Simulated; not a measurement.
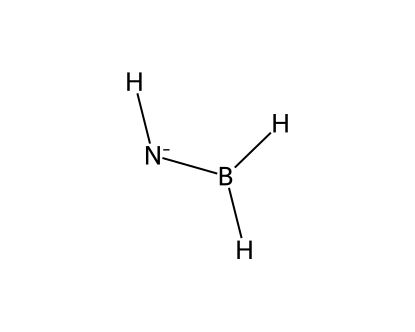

The drawing above gives the connectivity. The species has charge −1 and is a spin singlet. The geometry was computed by an optimisation with PBE0-D4/def2-TZVPD. No frequency run is at hand to confirm it as a minimum.

Describe the 3D structure.

It has 5 atoms: 1 boron, 3 hydrogen and 1 nitrogen (BH₃N⁻). SMILES: `B[NH-]`. Among its groups: B–H bond. This geometry has Cs symmetry. All atoms lie on one plane. Coordination: 1 B trigonal planar; 1 N bent.

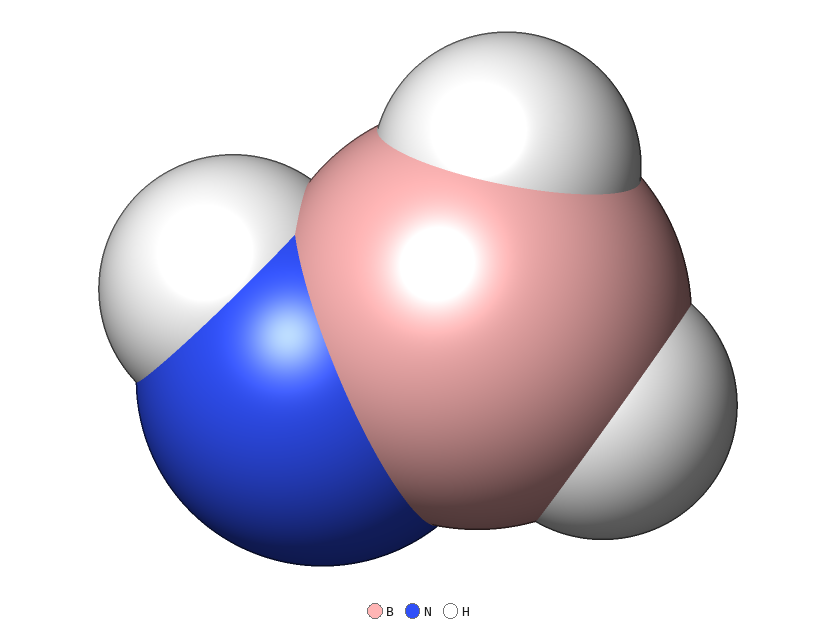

Timing: the PBE0-D4/def2-TZVPD relaxation behind this (5 atoms in its input) needed 6.5 s of wall time on 2 threads of AMD EPYC 7R13. The host was shared, so the time is rough. The program was a development build.
